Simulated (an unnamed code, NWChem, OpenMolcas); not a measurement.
Computed against measured: atomisation enthalpy at 298 K

10 molecules with two or more fluorines; the atomisation enthalpy at 298 K in kJ/mol, computed less measured. Shapes, held fixed at every level: PBE0-D4/def2-TZVP. Flexible molecules stand in one conformer, not always the lowest. Thermal terms are harmonic and unscaled (PBE0-D4/def2-TZVP); the spin-orbit lowering of the free atoms is taken from their spectra. Programs: unnamed code, NWChem 7.3.0, OpenMolcas 26.06. A level may come from different programs for different species; with the same settings they agree closely. Measured values: Active Thermochemical Tables, CRC Handbook of Chemistry and Physics, NIST-JANAF tables.

Levels: A = B3LYP/6-31G* (Cartesian functions); B = B3LYP-D4/def2-TZVPP; C = MP2/def2-SVP; D = CCSD(T)/def2-SVP.

```json
{"molecule": "BF3 (boron trifluoride)", "from tabulated heats": "1944", "A": "+7", "B": "-19", "C": "+32", "D": "-77"}
{"molecule": "SOF2 (thionyl fluoride)", "from tabulated heats": "1229", "A": "-80", "B": "+15", "C": "-143", "D": "-238"}
{"molecule": "PF3 (phosphorus trifluoride)", "from tabulated heats": "1513", "A": "-82", "B": "-25", "C": "-157", "D": "-237"}
{"molecule": "CHClF2 (difluorochloromethane)", "from tabulated heats": "1698", "A": "-20", "B": "-18", "C": "-44", "D": "-111"}
{"molecule": "SiH2F2 (SMILES F[SiH2]F)", "from tabulated heats": "1836", "A": "-79", "B": "-41", "C": "-130", "D": "-178"}
{"molecule": "SF4 (sulfur tetrafluoride)", "from tabulated heats": "1358", "A": "-95", "B": "-22", "C": "-193", "D": "-297"}
{"molecule": "C2H2F2 (SMILES C=C(F)F)", "from tabulated heats": "2361", "A": "+17", "B": "+14", "C": "-30", "D": "-99"}
{"molecule": "C2HF3 (SMILES FC=C(F)F)", "from tabulated heats": "2378", "A": "+14", "B": "+3", "C": "-22", "D": "-119"}
{"molecule": "C2H3F3 (SMILES FCC(F)F)", "from tabulated heats": "3057", "A": "-69", "B": "-77", "C": "-134", "D": "-214"}
{"molecule": "C2H3F3 (SMILES CC(F)(F)F)", "from tabulated heats": "3070", "A": "+11", "B": "-12", "C": "-46", "D": "-131"}
```

Which level does best on this set, which worst, and which err to one side?


```tsv
level	kind	mean error	mean absolute error	worst case
B3LYP/6-31G* (Cartesian functions)	global hybrid	-37.6	47.4	SF4
B3LYP-D4/def2-TZVPP	global hybrid	-18.2	24.6	C2H3F3 (1,1,2-trifluoroethane)
MP2/def2-SVP	perturbation theory	-86.7	93.1	SF4
CCSD(T)/def2-SVP	coupled cluster or CI	-170.1	170.1	SF4
```

On this set B3LYP-D4/def2-TZVPP has the smallest mean absolute error and CCSD(T)/def2-SVP the largest. B3LYP-D4/def2-TZVPP is too low in 7 of 10; MP2/def2-SVP is too low in 9 of 10; CCSD(T)/def2-SVP is too low in 10 of 10. The heats of PF3, C2H3F3 come from older tables and can be uncertain by 10 kJ/mol or more. The tabulated values of BF3, SOF2, SiH2F2, SF4, C2H2F2, C2HF3, C2H3F3 (1,1,2-trifluoroethane) are in doubt (older tables, estimates, or at odds with other calculations) and kept here. Over the 3 molecules whose values aren't doubted the mean absolute errors are A 37.7; B 18.3; C 82.3; D 159.7. Correlated wave functions converge slowly with the basis. The set is small.

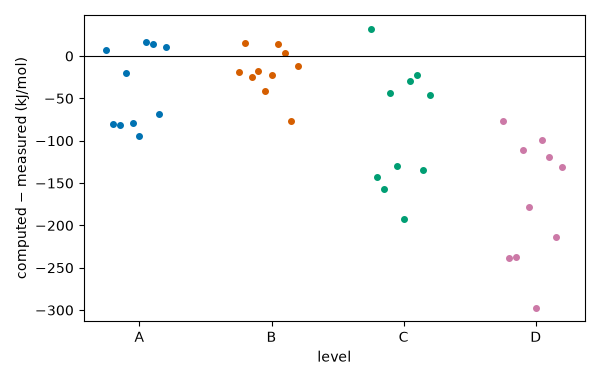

Errors of each level, one point a molecule.

Cost: CCSD(T)/def2-SVP single point in the unnamed code (10 runs, 4 to 8 atoms), 0.3 to 2.5 s each on 2 to 4 threads; B3LYP-D4/def2-TZVPP single point in the unnamed code (10 runs, 4 to 8 atoms), 0.4 to 3.7 s each on 2 to 4 threads; PBE0-D4/def2-TZVP vibrational analysis in the unnamed code (10 runs, 4 to 8 atoms), 4.1 to 80 s each on 2 to 4 threads. The times give a sense of scale, and aren't a controlled comparison. Some hosts were shared with other jobs. The unnamed code was a development build.
